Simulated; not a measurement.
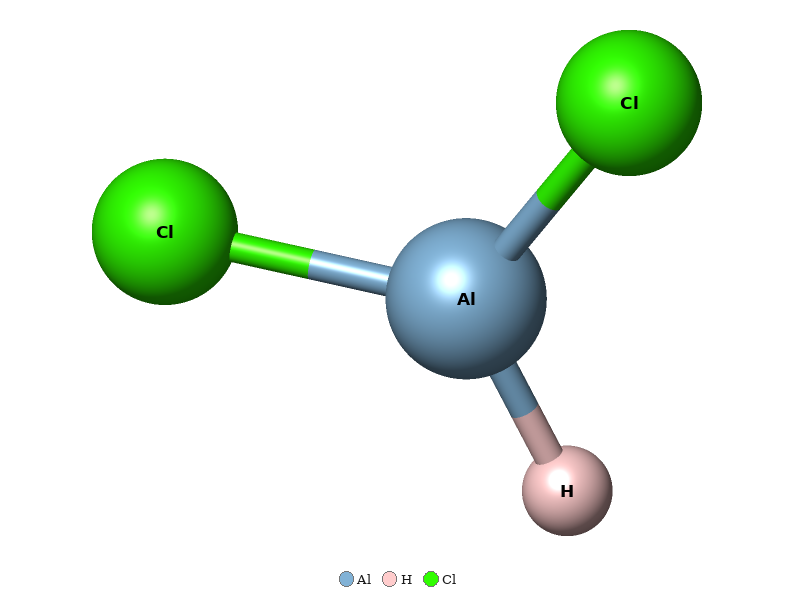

A ball-and-stick model of a molecule. Every bond is drawn as one stick, whatever its order.

The geometry was computed by an optimisation with PBE0-D4/def2-TZVP.

Identify the structure.

The molecule is AlCl2H. The point group is C2v. All atoms lie on one plane. Coordination: 1 Al trigonal planar.

The parts below concern this one geometry. Atoms keep their numbers from picture to picture.

**Charges**

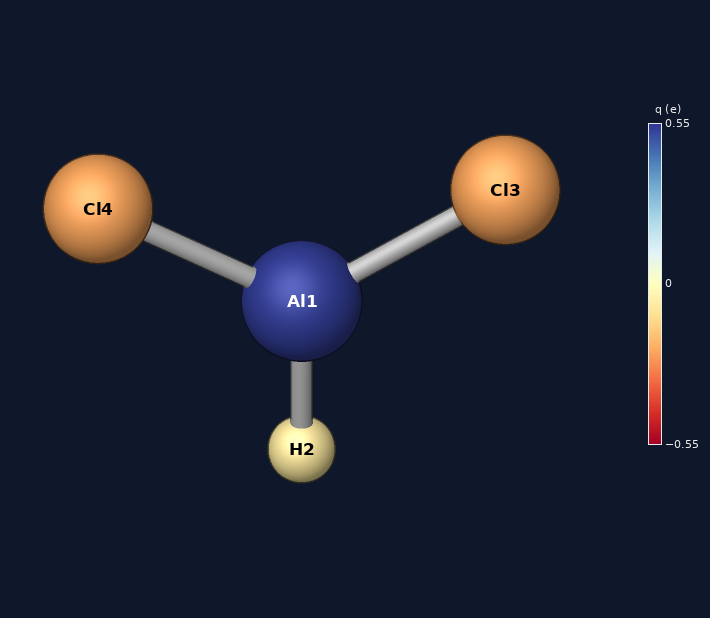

Atoms are coloured by their Mulliken charges. Level of theory: RKS PBE0-D4/def2-TZVP.

List the Mulliken charges.

| atom | value (e) |
| --- | --- |
| Al1 | 0.53 |
| H2 | −0.07 |
| Cl3 | −0.23 |
| Cl4 | −0.23 |

**Electronic properties**

Properties computed with RKS PBE0-D4/def2-TZVPP.

Computed properties:

- HOMO energy (Kohn–Sham orbital): −9.32 eV
- LUMO energy (Kohn–Sham orbital): −1.43 eV
- HOMO–LUMO gap: 7.88 eV

**Vibrations**

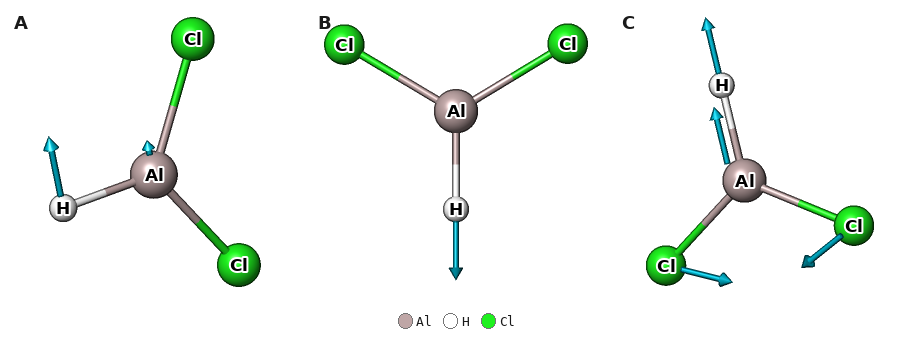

3 normal modes of one molecule or complex, as arrows. Harmonic vibrations computed with RKS PBE0-D4/def2-TZVP at a stationary point of the same level.

**Match the panels to the wavenumbers 160 cm⁻¹, 585 cm⁻¹, 2012 cm⁻¹.**

A: 585 cm⁻¹
B: 2012 cm⁻¹, Al–H stretching
C: 160 cm⁻¹, Cl–Al–Cl bending

Mulliken values depend strongly on the basis set and can even reverse the polarity of a bond.

Wall-clock times with 4 atoms in the input: PBE0-D4/def2-TZVPP, 0.85 s; PBE0-D4/def2-TZVP relaxation, 4.9 s; PBE0-D4/def2-TZVP vibrational analysis, 14 s. They ran on 4 threads of Arm Neoverse V2. Launch command: `dft run in.yaml --threads 4 --pin off --events-out ev --progress --plain --max-ram 9574MiB`. Each time covers all that its run computed. The hosts were shared with other jobs. The program was a development build.
